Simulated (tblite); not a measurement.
**B2PH6F (SMILES FB[BH2-][PH3+]): GFN1-xTB**

Aim: the energy difference between two shapes of B2PH6F at GFN1-xTB, from 2 runs. 

The results are computed with tblite 0.8.0.

20 further runs of the same task are left out: 20 set aside as unsound or not needed.

## Step 1: The molecule

B2PH6F has 10 atoms, charge 0, and is taken as a singlet. SMILES: `FB[BH2-][PH3+]`. Geometry: optimised at GFN1-xTB. This is one conformer, not always the lowest.

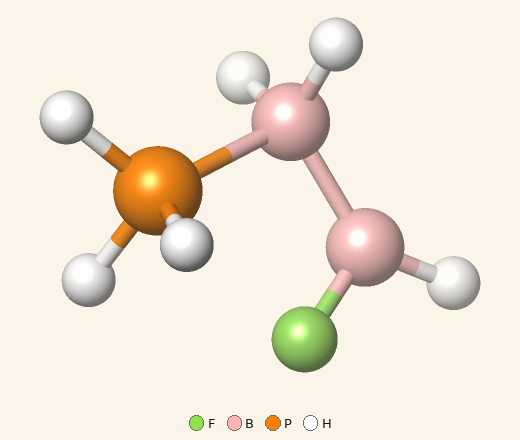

Viewed from a chosen angle; fluorine green, boron pink, phosphorus orange, hydrogen white.

## Step 2: Vibrational wavenumbers at GFN1-xTB

The input, input.xyz:

```xyz
10
start geometry
F     -1.339233     1.016998    -0.390738
B     -0.263683     1.514616     0.341469
B      0.837991     0.317043     0.545989
P     -0.174786    -1.103673    -0.444430
H     -0.420229     2.659917     0.624645
H      1.897096     0.420946    -0.015710
H      1.006351    -0.112004     1.657581
H     -1.421157    -1.449458     0.008698
H     -0.479534    -0.888654    -1.763262
H      0.357174    -2.375731    -0.564253
```

The input, run.py:

```python
"""GFN1-xTB harmonic vibrations"""
import json
import numpy as np
from tblite.interface import Calculator
from tblite.interface import symbols_to_numbers
from ase.data import atomic_masses

symbols = list(map(str, np.loadtxt("input.xyz", skiprows=2, usecols=0, dtype=str, ndmin=1)))
numbers = np.array(symbols_to_numbers(symbols))
positions = np.loadtxt("input.xyz", skiprows=2, usecols=(1, 2, 3), ndmin=2) / 0.52917721

xtb = Calculator("GFN1-xTB", numbers, positions, charge=0, uhf=0)
xtb.set("verbosity", 0)
xtb.set("accuracy", 0.01)
res = xtb.singlepoint()
h = 0.005  # bohr
n = positions.size
H, D = np.zeros((n, n)), np.zeros((n, 3))
for a in range(n):
    g, d = [], []
    for sign in (1, -1):
        x = positions.ravel().copy()
        x[a] += sign * h
        xtb.update(x.reshape(-1, 3))
        y = xtb.singlepoint()
        g.append(y.get('gradient').ravel())
        d.append(y.get('dipole'))
    H[a], D[a] = (g[0] - g[1]) / (2 * h), (d[0] - d[1]) / (2 * h)
mass = np.repeat(atomic_masses[numbers], 3)
H = (H + H.T) / 2 / np.sqrt(np.outer(mass, mass))
# project out translations and rotations
com = positions - atomic_masses[numbers] @ positions / atomic_masses[numbers].sum()
T = [np.tile(v, len(numbers)) for v in np.eye(3)] + [np.cross(com, v).ravel() for v in np.eye(3)]
U, sv, _ = np.linalg.svd((np.array(T) * np.sqrt(mass)).T)
Q = U[:, (sv > 1e-3 * sv.max()).sum():]
w, V = np.linalg.eigh(Q.T @ H @ Q)
freq = np.sign(w) * np.sqrt(np.abs(w)) * 5140.487
inten = (((Q @ V).T / np.sqrt(mass)) @ D) ** 2
inten = inten.sum(axis=1) * 974.88
print(f"E = {res.get('energy'):.8f} Eh, max gradient {np.abs(res.get('gradient')).max():.2e} Eh/bohr")
print("mode   frequency/cm^-1   IR/(km/mol)")
for i, (v, s) in enumerate(zip(freq, inten), 1):
    print(f"{i:4d} {v:14.2f} {s:14.3f}")
zpe = freq[freq > 0].sum() / 2 / 219474.63
print(f"imaginary modes: {(freq < -10).sum()}, zero-point energy {zpe:.6f} Eh = {zpe * 627.5095:.4f} kcal/mol")
out = {k: np.asarray(res.get(k)).tolist() for k in ("energy", "gradient", "charges", "dipole", "orbital-energies", "orbital-occupations")}
out.update(symbols=symbols, positions=(positions * 0.529177210903).tolist(), frequencies=freq.tolist(), intensities=inten.tolist(), zpe=zpe)
json.dump(out, open("results.json", "w"))
```

Started as:

```sh
$ python run.py
```

Output:

```text
E = -13.82873119 Eh, max gradient 2.03e-05 Eh/bohr
mode   frequency/cm^-1   IR/(km/mol)
   1         152.40          5.236
   2         196.59         40.103
   3         274.76          1.888
   4         359.29          0.770
   5         390.68          0.230
   6         439.97          2.005
   7         461.30          0.767
   8         599.84          1.321
   9         765.72         47.125
  10         830.23         39.353
  11         895.02          6.462
  12         938.41         31.612
  13         971.77        208.938
  14        1075.85        145.525
  15        1123.04        224.769
  16        1146.88         12.238
  17        1150.40         32.071
  18        1182.81          7.607
  19        2348.48        319.087
  20        2420.01         80.573
  21        2423.51         96.096
  22        2442.26        311.032
  23        2473.88        375.272
  24        2529.52        232.557
imaginary modes: 0, zero-point energy 0.062861 Eh = 39.4457 kcal/mol
```

Run time: 1.7 s. Hardware: 1 thread of Intel Xeon at 2.50GHz (Skylake/Cascade Lake), shared host.

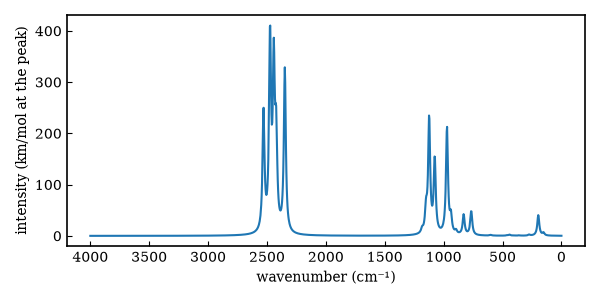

Harmonic infrared spectrum, unscaled, lines broadened by 10 cm⁻¹.

## Step 3: The distorted shape: energy and forces at GFN1-xTB

The input, start.xyz:

```xyz
10

F     -1.254711     1.309764     0.767232
B     -0.094241     1.496374     1.418892
B      0.966439     0.194794     1.552812
P      0.126659    -1.277846     0.639942
H      0.013229     2.602414     1.827702
H      2.020549     0.324744     1.002792
H      1.142549    -0.208816     2.665392
H     -1.134181    -1.683916     1.041992
H     -0.396890    -1.065860    -1.787920
H      0.704789    -2.539596     0.582622
```

The input, job.py:

```python
"""GFN1-xTB energy and gradient"""
import json
import numpy as np
from tblite.interface import Calculator
from tblite.interface import symbols_to_numbers

symbols = list(map(str, np.loadtxt("start.xyz", skiprows=2, usecols=0, dtype=str, ndmin=1)))
numbers = np.array(symbols_to_numbers(symbols))
positions = np.loadtxt("start.xyz", skiprows=2, usecols=(1, 2, 3), ndmin=2) / 0.52917721

calc = Calculator("GFN1-xTB", numbers, positions, charge=0, uhf=0)
calc.set("accuracy", 0.1)
calc.add("spin-polarization", 1.0)
res = calc.singlepoint()

print(f"Total energy: {res.get('energy') * 2625.4996:.8f} kJ/mol")
eps = np.atleast_2d(res.get("orbital-energies")) * 27.211386
occ = np.atleast_2d(res.get("orbital-occupations"))
filled = occ.sum(axis=0) if eps.shape[0] == 1 else occ[0]
homo = np.nonzero(filled > 0.5)[0].max()
print(f"HOMO {eps[0, homo]:.4f} eV")
if homo + 1 < eps.shape[1]:
    print(f"LUMO {eps[0, homo + 1]:.4f} eV, gap {eps[0, homo + 1] - eps[0, homo]:.4f} eV")
mu = res.get("dipole") * 2.541746
print(f"dipole: {np.linalg.norm(mu):.4f} D, components " + " ".join(f"{c:.4f}" for c in mu))
q = res.get("charges")
g = res.get("gradient")
print("atom     charge      dE/dx        dE/dy        dE/dz   (Eh/bohr)")
for i, s in enumerate(symbols):
    print(f"{s:<2}{i + 1:<3} {q[i]:9.4f} {g[i, 0]:12.7f} {g[i, 1]:12.7f} {g[i, 2]:12.7f}")
print(f"gradient norm {np.linalg.norm(g):.6f} Eh/bohr")
out = {k: np.asarray(res.get(k)).tolist() for k in ("energy", "gradient", "charges", "dipole", "orbital-energies", "orbital-occupations")}
out.update(symbols=symbols, positions=(positions * 0.529177210903).tolist())
json.dump(out, open("results.json", "w"))
```

Started as:

```sh
$ python job.py
```

Output:

```text
------------------------------------------------------------
  cycle        total energy    energy error   density error
------------------------------------------------------------
      1     -13.51573562231  -1.3604402E+01   3.4573148E-01
      2     -13.31522618620   2.0050944E-01   3.0094975E-01
      3     -13.40656029224  -9.1334106E-02   2.2406535E-01
      4     -13.69368000519  -2.8711971E-01   3.5876916E-02
      5     -13.69663396093  -2.9539557E-03   1.4138180E-02
      6     -13.69791439975  -1.2804388E-03   5.7619383E-03
      7     -13.69814662314  -2.3222339E-04   1.0350642E-03
      8     -13.69814665742  -3.4289126E-08   9.4398849E-04
      9     -13.69814940672  -2.7492910E-06   5.9322098E-04
     10     -13.69815174089  -2.3341730E-06   1.0017712E-04
     11     -13.69815181165  -7.0761686E-08   1.0951033E-05
     12     -13.69815181242  -7.7208817E-10   1.9504377E-06
------------------------------------------------------------

 total:                                   0.054 sec
Total energy: -35964.49210425 kJ/mol
HOMO -11.2500 eV
LUMO -9.5161 eV, gap 1.7340 eV
dipole: 3.5156 D, components 0.0953 -3.4201 0.8082
atom     charge      dE/dx        dE/dy        dE/dz   (Eh/bohr)
F 1     -0.3009    0.0057044    0.0050935    0.0044852
B 2      0.3449   -0.0123691    0.0074369   -0.0044011
B 3     -0.0436    0.0052444   -0.0207351    0.0035633
P 4      0.0838    0.0170275    0.0036857    0.0548680
H 5     -0.0974   -0.0013851   -0.0043747   -0.0021900
H 6     -0.0646   -0.0044473   -0.0018563    0.0004023
H 7     -0.0361    0.0012700    0.0069270   -0.0035180
H 8      0.0759    0.0006767   -0.0007786    0.0007578
H 9     -0.0315   -0.0112429    0.0059879   -0.0542249
H 10     0.0695   -0.0004786   -0.0013863    0.0002575
gradient norm 0.085487 Eh/bohr
```

It took 0.68 s on 1 thread of Intel Xeon at 2.50GHz (Skylake/Cascade Lake), shared host.

## Step 4: Outcome

At GFN1-xTB:

| quantity | value |
| --- | --- |
| first shape: total energy | -13.82873 Eh |
| first shape: dipole moment | 3.26 D |
| first shape: HOMO energy | -11.24 eV |
| first shape: LUMO energy | -6.76 eV |
| first shape: HOMO–LUMO gap | 4.48 eV |
| first shape: largest force on an atom | 0.001 eV/Å |
| first shape: lowest harmonic wavenumber | 152 cm⁻¹ |
| first shape: highest harmonic wavenumber | 2530 cm⁻¹ |
| first shape: zero-point energy | 165.0 kJ/mol |
| distorted shape: total energy | -13.69815 Eh |
| distorted shape: dipole moment | 3.52 D |
| distorted shape: HOMO energy | -11.25 eV |
| distorted shape: LUMO energy | -9.52 eV |
| distorted shape: HOMO–LUMO gap | 1.73 eV |
| distorted shape: largest force on an atom | 2.960 eV/Å |
| energy change with the atoms displaced | 3.553 eV |

What this shows: With the atoms displaced the energy rises by 3.55 eV (343 kJ/mol). All 24 modes (first shape) are real, so the shape is a minimum at this level. Mulliken charges (first shape) run from -0.30 on F1 to +0.34 on B2. Mulliken charges (distorted shape) run from -0.30 on F1 to +0.34 on B2.
